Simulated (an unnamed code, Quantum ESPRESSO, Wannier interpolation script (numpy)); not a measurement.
# Berry curvature and Hall response of free-standing square Ni monolayer, spacing 2.356 A, part 2 of 3

Wanted: a Wannier model of free-standing square Ni monolayer, spacing 2.356 A with spin–orbit coupling, checked against the run, and its Hall response.

unnamed code; PBEsol, plane waves, spinors with spin–orbit coupling; Wannier interpolation.

So far. Step 2 (The state with spin–orbit coupling): The run ends ferromagnetic, in the typed pattern.

### Step 4. Sums over the zone

Level of this step: Wannier interpolation of PBEsol plane-wave DFT on spinors with spin-orbit coupling, norm-conserving fully relativistic potentials; rigid bands, intrinsic parts; majority spin along the axis (Wannier interpolation script (numpy)).

Now the model is summed over the zone. Several meshes show the convergence; the finer ones use the symmetry of the state to skip equivalent points.

A script picks the subspace from the projections, lowers the spread by a short descent, and takes spin and orbital operators from the orthonormalised projections. Pairs of states closer than 0.02 eV are damped in the spin and orbital sums (the key broadening serves the optics alone). Meshes are rounded to multiples of the Wannier mesh, and the results are averaged over the point group, which imposes its zeros and equalities. The tops of the windows are set anew from the energies on the Wannier mesh. The key l_leaves_out drops the listed p shells from the orbital operator. The cell holds 14.0 Å along the normal, vacuum included. Logs give S/cm of that cell; tables and results give the sheet's conductance, and components with a current or field along the normal have no meaning. The axis is that of the majority spin, which the programs print as a positive magnetization.

berry.in

```
seed = w
model = projections
fermi_energy = -1.84325
temperature = 300
threads = 2
electrons = 10
moments = -0.000 -0.000 0.930
meshes = 72 72 1  150 150 1  222 222 1
reduce_mesh = true
outer_window = -7.49 34.74
frozen_window = -7.49 1.16
subspace_iterations = 15
spread_steps = 150
start = atomic
l_leaves_out = 2  # p shells of the metals
broadening = 0.1
plane = -0.5 -0.5 -0.0  1 0 0  0 1 0
plane_points = 61
node_window = 0.2
node_mesh = 14
tight_binding_limit = true
bands_file = bands.tsv
path = 0 0 0  0 0.5 0  0.5 0.5 0  0 0 0
check_window = 1.5
```

The run is started by

```bash
> python berry.py berry.in
```

Output:

```text
Wannier interpolation of Berry-phase quantities

 bands 106, functions 18, k-points 36 (6 6 1), neighbours 6
 states in the outer window: 72 to 96; frozen: 10 to 14
 subspace: Omega_I = 12.2292 A^2 after 15 iterations; least singular value of the projections 8.94e-02; spread descent 46 steps; share on the trial orbitals 0.9562
 total spread 19.1935 A^2
   n      centre (A)                     spread (A^2)
   1    0.0000    0.0000    6.9997     1.5304
   2    0.0000    0.0000    7.0004     1.5488
   3    0.0000    0.0000    7.0004     2.1621
   4    0.0000    0.0000    6.9996     2.1874
   5    0.0000    0.0000    7.0000     1.8141
   6    0.0000    0.0000    7.0000     1.8385
[...]
sums are averaged over 16 operations of the point group (8 with time reversal)
 Fermi level of the model for 10 electrons at 300 K: -1.8739 eV (-31 meV from the typed one)

 bands on the path within 1.5 eV of the Fermi level: miss against the run's own, r.m.s. 20.4 meV, largest 163 meV (616 levels)
 model ready after 3 s

 anomalous Hall conductivity at the Fermi level (S/cm)
   mesh            T = 0: yz          zx          xy    |  T: yz          zx          xy       seconds   points summed
   72   72    1          0.0         0.0       118.1  |         0.0         0.0       122.5       1.3      5184
  150  150    1          0.0         0.0       119.2  |         0.0         0.0       122.6       0.9      3276
  222  222    1          0.0         0.0       121.6  |         0.0         0.0       122.8       1.7      6840
 mesh 72 72 1: spin Hall z:xy x:yz y:zx      66.0       0.3       2.0; orbital     211.8    -215.5    -256.8; Nernst   0.000   0.000  -0.239
 mesh 150 150 1: spin Hall z:xy x:yz y:zx      65.7       0.3       2.1; orbital     212.6    -215.5    -258.5; Nernst   0.000   0.000  -0.246
 mesh 222 222 1: spin Hall z:xy x:yz y:zx      65.8       0.3       2.1; orbital     212.6    -215.5    -258.2; Nernst   0.000   0.000  -0.241
 without the off-diagonal position elements, mesh 150 150 1, at T:         0.0         0.0       122.1
 largest part removed by the averaging on the shifted mesh 72 72 1 (noise of model and mesh): ahc 0, shc 0, ohc 0

 at the Fermi level, T = 300 K: states below 10.000, density of states 2.759 /eV a cell
 anomalous Nernst conductivity yz zx xy (A/(m K)):     0.000     0.000    -0.241
 plasma energies xx yy zz (eV):    3.815    3.815    0.000
 spin moment of the model (muB):    0.000    0.000    0.929
 orbital moment about the atoms (muB):   0.0000   0.0000   0.0899
 spin Hall conductivity ((hbar/e) S/cm); rows current, columns field
   x         0.0        0.0        0.0
             0.0        0.0        0.3
             0.0       -2.1        0.0
   y         0.0        0.0       -0.3
             0.0        0.0        0.0
             2.1        0.0        0.0
   z         0.0       65.8        0.0
           -65.8        0.0        0.0
             0.0        0.0        0.0
 orbital (atom-centred) Hall conductivity ((hbar/e) S/cm); rows current, columns field
   x         0.0        0.0        0.0
             0.0        0.0     -215.5
             0.0      258.2        0.0
   y         0.0        0.0      215.5
             0.0        0.0        0.0
          -258.2        0.0        0.0
   z         0.0      212.6        0.0
          -212.6        0.0        0.0
             0.0        0.0        0.0
[...]
curvature map on 61 x 61 points: largest |Omega| x y z (A^2)        0.0        0.0       13.8

 touching points of neighbouring bands within 0.2 eV: 10 found (0 s; the search isn't exhaustive)
    k (fractional)              lower band  E-EF (eV)  Chern number
   0.1517   0.2296   0.0000       11      -0.082 line or unresolved
   0.2296   0.1517   0.0000       11      -0.082 line or unresolved
  -0.2070  -0.1289   0.0000       11      -0.005 line or unresolved
  -0.1290  -0.2071   0.0000       11      -0.005 line or unresolved
  -0.2687   0.1574   0.0000       11      -0.095 line or unresolved
   0.1574  -0.2685   0.0000       11      -0.095 line or unresolved
   0.4543   0.4755   0.0000        8       0.024 line or unresolved
   0.4755   0.4543   0.0000        8       0.024 line or unresolved
  -0.1533   0.2326   0.0000       11      -0.088 line or unresolved
   0.2326  -0.1533   0.0000       11      -0.088 line or unresolved

 done after 8 s
```

It took 8.5 s on 2 threads of Arm Neoverse V2, shared host; peak memory 0.23 GiB.

Counting electrons on the dense mesh moves the Fermi energy by -31 meV from the typed one; the mesh and smearing of the self-consistent run and the miss of the model all enter. All sums of the script use the moved value.

The model follows the run's bands within 1.5 eV of the Fermi energy to 20 meV r.m.s. and 163 meV at worst, inside the 50 and 400 meV that were set as limits.

Wannier model against the run's bands. Electronic bands along the path, in eV, zero at the Fermi level of the self-consistent run; # counts the bands kept:

```csv
point,#7,#8,#9,#10,#11,#12,#13,#14
Γ,-1.02,-0.95,-0.73,0.17,0.27,0.48,0.89,0.98
X,-0.87,-0.50,-0.32,0.37,1.28,1.32,4.85,5.24
M,-0.69,0.01,0.08,1.07,7.53,7.57,7.72,7.76
Γ,-1.02,-0.95,-0.73,0.17,0.27,0.48,0.89,0.98
```

The same for DFT:

```csv
point,#7,#8,#9,#10,#11,#12,#13,#14
Γ,-1.02,-0.95,-0.73,0.17,0.27,0.48,0.89,0.98
X,-0.87,-0.50,-0.32,0.37,1.28,1.32,4.64,5.01
M,-0.69,0.01,0.08,1.07,7.44,7.47,7.62,7.65
Γ,-1.02,-0.95,-0.73,0.17,0.27,0.48,0.89,0.98
```

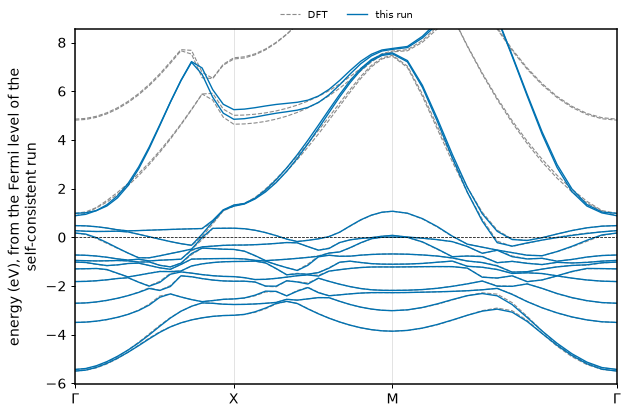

Electronic bands along the path; dashed: DFT.

On the meshes from coarse to fine the Hall conductance at 300 K reads 0.443, 0.443 and 0.444 e²/h. The last step changes it by under 1 %, so at the Fermi energy the sum has settled for this model.

On the meshes from coarse to fine the spin Hall component z:xy at 300 K reads 0.239, 0.237 and 0.238 (hbar/e) e²/h. The last step changes it by under 1 %, so at the Fermi energy the sum has settled for this model.

T = 300 K, mesh [222, 222, 1]. Table of anomalous Hall conductivity, xy by shift of the Fermi energy, zero at the neutral filling:

```csv
shift of the Fermi energy (eV),"anomalous Hall conductivity, xy (e²/h)"
-1.4,-0.899
-1.2,-0.745
-1.0,-0.773
-0.8,1.69
-0.6,0.606
-0.4,1.36
-0.2,0.301
0.0,0.444
0.2,0.822
0.4,0.319
0.6,0.0650
0.8,0.047
1.0,0.047
1.2,0.0440
1.4,0.0350
```

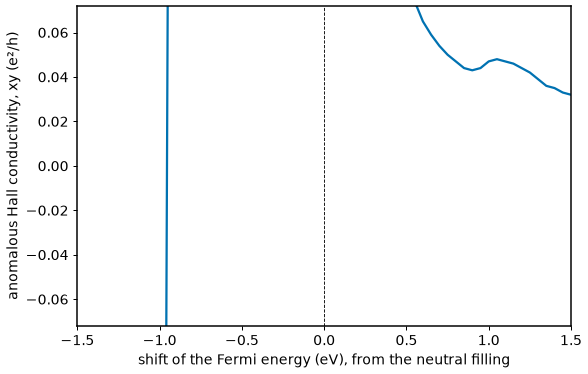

Anomalous Hall conductivity, xy, plotted against shift of the Fermi energy.

T = 300 K, mesh [222, 222, 1]. Table of anomalous Nernst conductivity, xy by shift of the Fermi energy, zero at the neutral filling:

```csv
shift of the Fermi energy (eV),"anomalous Nernst conductivity, xy (nA/K)"
-1.4,-2.85
-1.2,1.39
-1.0,-3.57
-0.8,-2.16
-0.6,0.805
-0.4,-1.01
-0.2,1.06
0.0,-0.337
0.2,0.29
0.4,0.566
0.6,0.0480
0.8,0.017
1.0,-0.008
1.2,0.0110
1.4,0.01000
```

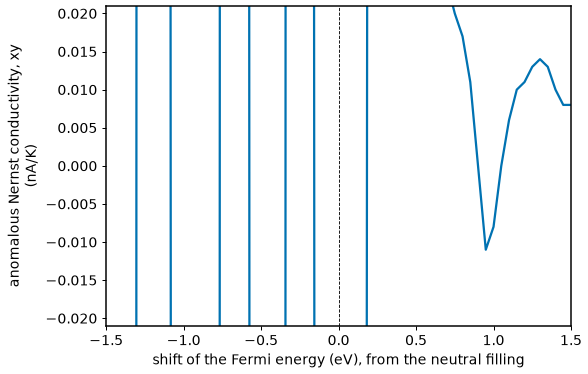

Anomalous Nernst conductivity, xy, plotted against shift of the Fermi energy.

Bands and moments of 0 K. Anomalous Nernst conductivity, xy against T:

```csv
T (K),"anomalous Nernst conductivity, xy (nA/K)"
50,-0.056
100,-0.098
150,-0.15
200,-0.207
300,-0.337
400,-0.465
500,-0.545
```

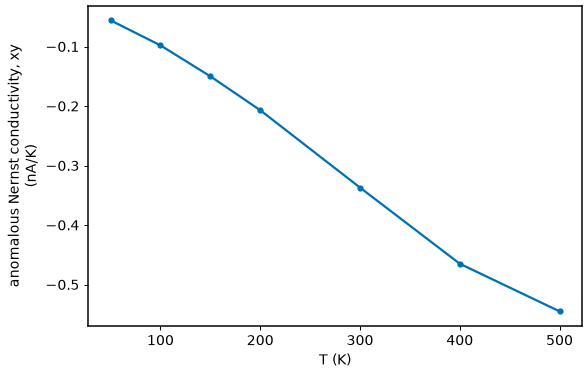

Anomalous Nernst conductivity, xy, plotted against T.

T = 300 K, mesh [222, 222, 1]. Spin Hall conductivity, z:xy against shift of the Fermi energy, zero at the neutral filling:

```csv
shift of the Fermi energy (eV),"spin Hall conductivity, z:xy ((hbar/e) e²/h)"
-1.50,0.198
-1.25,0.152
-1.00,0.736
-0.75,-0.038
-0.50,0.431
-0.25,0.417
0.00,0.238
0.25,0.237
0.50,0.052
0.75,0.056
1.00,0.051
1.25,0.047
1.50,0.038
```

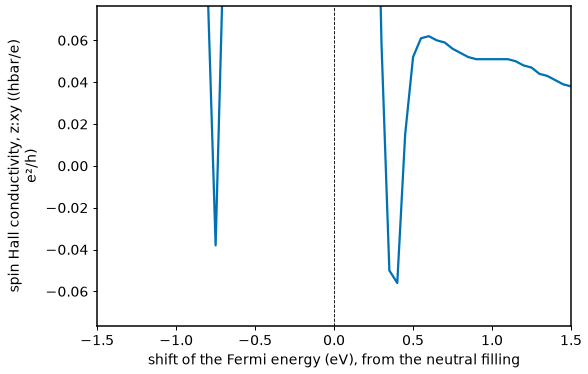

Spin Hall conductivity, z:xy against shift of the Fermi energy.

The orbital current is built from atom-centred L of d and f shells and p of p-block atoms; its size, and at times its sign, hang on that choice and on the model.

T = 300 K, mesh [222, 222, 1]. Orbital Hall conductivity, z:xy against shift of the Fermi energy, zero at the neutral filling:

```csv
shift of the Fermi energy (eV),"orbital Hall conductivity, z:xy ((hbar/e) e²/h)"
-1.4,2.81
-1.2,1.72
-1.0,2.03
-0.8,1.63
-0.6,1.56
-0.4,1.35
-0.2,0.909
0.0,0.768
0.2,0.483
0.4,-0.151
0.6,-0.138
0.8,-0.103
1.0,-0.015
1.2,0.120
1.4,0.239
```

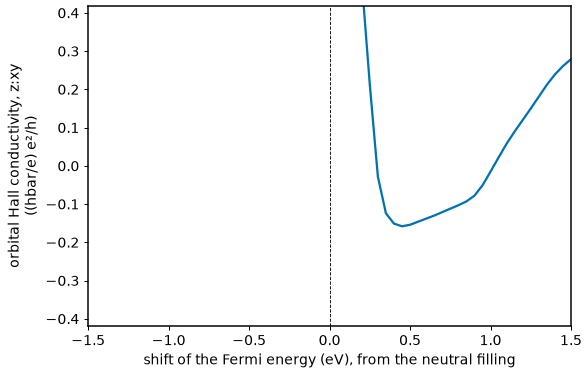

Orbital Hall conductivity, z:xy against shift of the Fermi energy.

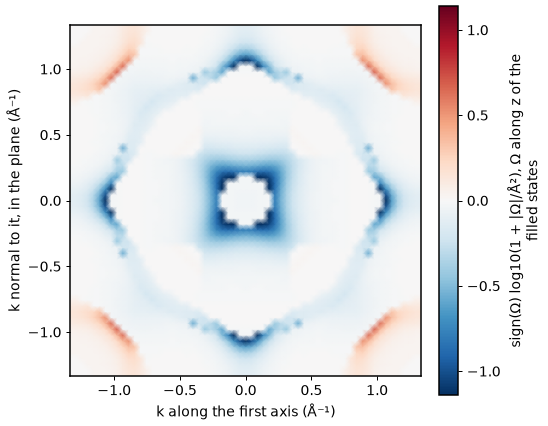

Sign(Ω) log10(1 + |Ω|/Å²), Ω along z of the filled states over k along [1.0, 0.0, 0.0] and k along [0.0, 1.0, 0.0].

### Step 5. A second gauge

The Hall conductivity doesn't hang on the choice of functions if both span the same states, so a second set is a check.

berry.in

```
seed = w
model = tb_file
fermi_energy = -1.84325
temperature = 300
threads = 2
electrons = 10
moments = -0.000 -0.000 0.930
meshes = 72 72 1  150 150 1
all_quantities = false
reduce_mesh = true
bands_file = bands.tsv
path = 0 0 0  0 0.5 0  0.5 0.5 0  0 0 0
check_window = 1.5
```

The run is started by

```bash
> python berry.py berry.in
```

Output:

```text
Wannier interpolation of Berry-phase quantities

 model read from w_tb: 18 functions, 49 lattice vectors, mesh 6 6 1
 total spread 15.4969 A^2
   n      centre (A)                     spread (A^2)
   1    0.3375   -0.3376    7.0001     1.0126
   2    0.3447   -0.3447    6.9984     1.0257
   3   -0.0005   -0.0006    6.1638     1.1835
   4    0.0014    0.0031    6.1474     1.1728
   5    0.0000    0.0000    7.0001     0.4513
   6    0.0000    0.0000    7.0003     0.4842
[...]
sums are averaged over 16 operations of the point group (8 with time reversal)
 Fermi level of the model for 10 electrons at 300 K: -1.8747 eV (-31 meV from the typed one)

 bands on the path within 1.5 eV of the Fermi level: miss against the run's own, r.m.s. 13.4 meV, largest 97 meV (616 levels)
 model ready after 0 s

 anomalous Hall conductivity at the Fermi level (S/cm)
   mesh            T = 0: yz          zx          xy    |  T: yz          zx          xy       seconds   points summed
   72   72    1          0.0         0.0       112.1  |         0.0         0.0       116.7       0.6      5184
  150  150    1          0.0         0.0       113.1  |         0.0         0.0       118.7       0.4      3276
 largest part removed by the averaging on the shifted mesh 72 72 1 (noise of model and mesh): ahc 0

 at the Fermi level, T = 300 K: states below 10.001, density of states 2.718 /eV a cell
 anomalous Nernst conductivity yz zx xy (A/(m K)):     0.000     0.000    -0.277

[...]
done after 1 s
```

Elapsed: 1.5 s, on 2 threads; peak memory 0.08 GiB.

This step gave:

* miss along the path near the Fermi energy, r.m.s.: 0.01344 eV
* total spread: 15.50 Å²

On the same mesh the Hall value goes from 0.443 to 0.429 e²/h, a change of 3.2 %, so on this mesh it hardly hangs on this choice. The Nernst value goes from -0.34 to -0.39 nA/K.

(Part 2 of 3 ends here.)

[Logs and program files are shortened in this print: banners, set-up blocks, solver, clock and traceback lines can be left out without a mark of their own.]

[Logs are printed without paths, hosts, clocks, repeated set-up lines and the standing remarks that a program may print on its own settings, such as how far it seeks lower states.]

[Hosts, paths, dates, database ids (printed as entryN), source tags and the programs' standing remarks are cut or masked in the printed files.]

[Where a cell is said to come from a database of computed structures, the database is the Materials Project.]

[Lattice constants of own cells that a recipe calls measured were typed without a cited source.]

[This study's Quantum ESPRESSO runs used version 7.5.]
